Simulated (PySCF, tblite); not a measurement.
# C₇H₁₆N₂: geometry, infrared bands and NMR shifts

What infrared bands and NMR shifts should C₇H₁₆N₂ (`CCN1CCC[C@H](C)N1`) show?

Computed with tblite 0.8.0 and PySCF 2.14.0, with density-fitted response routines of our own, on a single molecule in the gas phase. Atoms count from 0, in the outputs and in this text.

## (1) Starting geometry

25 atoms, charge 0, multiplicity 1; geometry from: force field or distance geometry start.

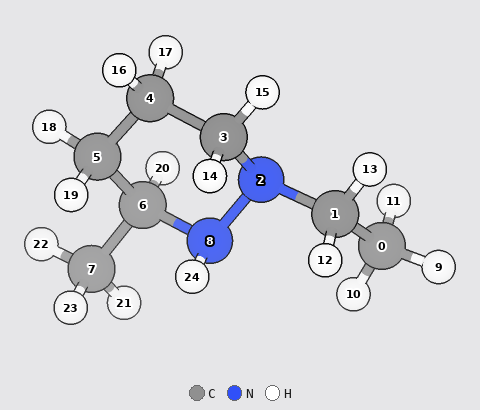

The starting geometry (carbon grey, nitrogen blue, hydrogen white), atoms numbered.

## (2) Geometry optimisation with GFN2-xTB

The job: settings as JSON, then the geometry in Å.

```
{"job": {"kind": "relax", "xc": "GFN2-xTB", "basis": "xTB"}, "charge": 0, "multiplicity": 1}
C     -2.824700     1.340500     0.331200
C     -2.157900     0.144300     0.967300
N     -0.931400    -0.267100     0.247600
C     -0.441800    -1.554600     0.724700
C      0.770700    -1.995100    -0.087800
C      1.833900    -0.899900    -0.115100
C      1.217400     0.458300    -0.486400
C      2.259000     1.576700    -0.375400
N      0.099600     0.750800     0.423300
H     -3.775100     1.564100     0.856700
H     -2.209800     2.237900     0.378700
H     -3.075200     1.141800    -0.716600
H     -1.938100     0.355900     2.040900
H     -2.871000    -0.686900     0.959100
H     -0.175000    -1.501600     1.798600
H     -1.221500    -2.326700     0.639400
H      1.194200    -2.916400     0.314200
H      0.454500    -2.213600    -1.124100
H      2.626200    -1.161100    -0.821300
H      2.315900    -0.840300     0.883500
H      0.849800     0.431200    -1.514100
H      1.814000     2.540900    -0.652500
H      3.098100     1.390000    -1.044900
H      2.648200     1.652100     0.635300
H      0.429200     0.802900     1.391400
```

Command:

```
> OMP_NUM_THREADS=1 python probes_run.py task.json out
```

This one command runs all jobs of the session in turn.

**Question.** This job is followed by: GFN2-xTB harmonic vibrations, gas phase; GIAO PBE0/pcSseg-1 NMR shielding, non-relativistic, gas phase. What will the session give for the following? strongest single infrared mode (GFN2-xTB); zero-point energy (GFN2-xTB); 13C shifts against TMS (PBE0/pcSseg-1); 1H shifts against TMS (PBE0/pcSseg-1, means over atoms taken as alike); 15N shifts against NH3 (PBE0/pcSseg-1); surface potential, least and greatest.

**Answer**, as computed:

| quantity | value |
| --- | --- |
| strongest single infrared mode (GFN2-xTB) | 2790 cm⁻¹, 153 km/mol |
| zero-point energy (GFN2-xTB) | 142.0 kcal/mol |
| 13C shifts against TMS (PBE0/pcSseg-1) | 61.3, 56.9, 56.0, 38.6, 30.2, 22.5, 15.3 ppm |
| 1H shifts against TMS (PBE0/pcSseg-1, means over atoms taken as alike) | 2.89, 2.85, 2.58, 2.11, 1.92, 1.76, 1.69, 1.62, 1.33, 1.07, 0.54, 0.10 ppm |
| 15N shifts against NH3 (PBE0/pcSseg-1) | 134.0, 116.5 ppm |
| surface potential, least and greatest | -1.39 V and 0.96 V |

What this shows: Over 50 steps the energy fell by 0.144 eV; of the close pairs, N2–N8 changed most, 1.459 to 1.416 Å. All 69 modes are real, so the xTB geometry is a minimum. The strongest single mode, at 2790 cm⁻¹, moves mainly H12. Unscaled tight-binding wavenumbers are off by several per cent, some by more. Its intensities can rank the bands wrongly. At PBE0/pcSseg-1: The largest span, 112 ppm, is at N8, where the paramagnetic term is -188 ppm.

One of the runs behind this, the PBE0/pcSseg-1 NMR shielding run (25 atoms in its input), took 3.1 min of wall time on one thread (processor not recorded).
